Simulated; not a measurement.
Input

```
crystal:
  lattice:
    - [3.9009297859, 0.0, 0.0]
    - [-1.9504648929, 3.378304293, 0.0]
    - [0.0, 0.0, 18.4848148707]
  atoms:
    - { symbol: Ga, position: [0.3333333333, 0.6666666667, 0.2649096278] }
    - { symbol: P, position: [0.6666666667, 0.3333333333, 0.2434430656] }
    - { symbol: Si, position: [0.8333333333, 1.0, 0.5266384835] }
    - { symbol: Ge, position: [0.5, 1.3333333333, 0.4948280787] }
basis:
  ecutwfc: 420
kpoints:
  mp_grid: { grid: [9, 9, 1] }
hamiltonian:
  xc: pbe
  pseudopotentials: { kind: paw, paw: { folder: soft_1 } }
  dispersion: d3bj
scf:
  occupations: { method: gaussian, width: 0.1 }
output:
  forces: true
  eigenvalues: true
  write_density: true
  write_potential: true
  elf: true
  volumetric_format: npy
efield:
  axis: 3
  dipole_correction: true
  ramp_width: 0.04
```

Run with:

```sh
dft run input.yaml --threads 1 --pin off --max-ram 3072MiB --backend cpu --events-out ev --progress --plain --runs-dir out
```

A point of a scan over the structure, not its minimum; PAW files of the earlier set (soft_1).

Theory: DFT PBE+D3(BJ), scalar-relativistic, plane waves, PAW.

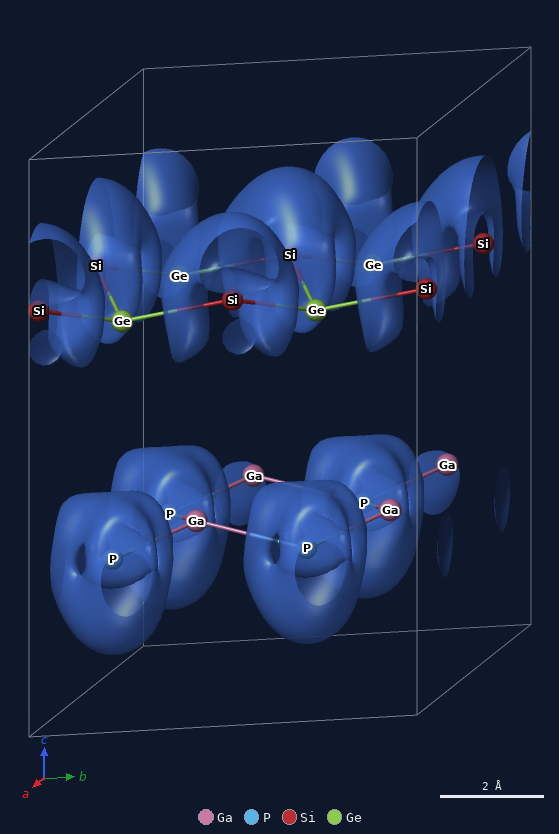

GaSiGeP (slab). Isosurface of the ELF at 0.7 (blue), seen slightly off an axis. Only the valence region is drawn (cores and ρ < 0.01 e/Å³ removed). Sticks mark near contacts.

Describe the localisation domains.

The ELF exceeds this value in one region on P in which the atom's valence shell and bonds are merged and one region on Si in which the atom's valence shell and bonds are merged, counted in one cell of 4 atoms. Counts are for one cell; the picture repeats the cell along the surface.

Values along the shortest contacts:
Ga–P (2.29 Å): the ELF peaks at about 0.90 in the valence shell of P, 0.9 Å from its nucleus, and is about 0.75 at the midpoint. Si–Ge (2.33 Å): the ELF peaks at about 0.90 between the atoms: a covalent bond.

Run time: the PBE+D3(BJ) single point behind this (4 atoms in its input) needed 34 s of wall time on one thread of Arm Neoverse V1, with a peak memory of 0.51 GiB. The host was shared, so the time is rough. The program was a development build.
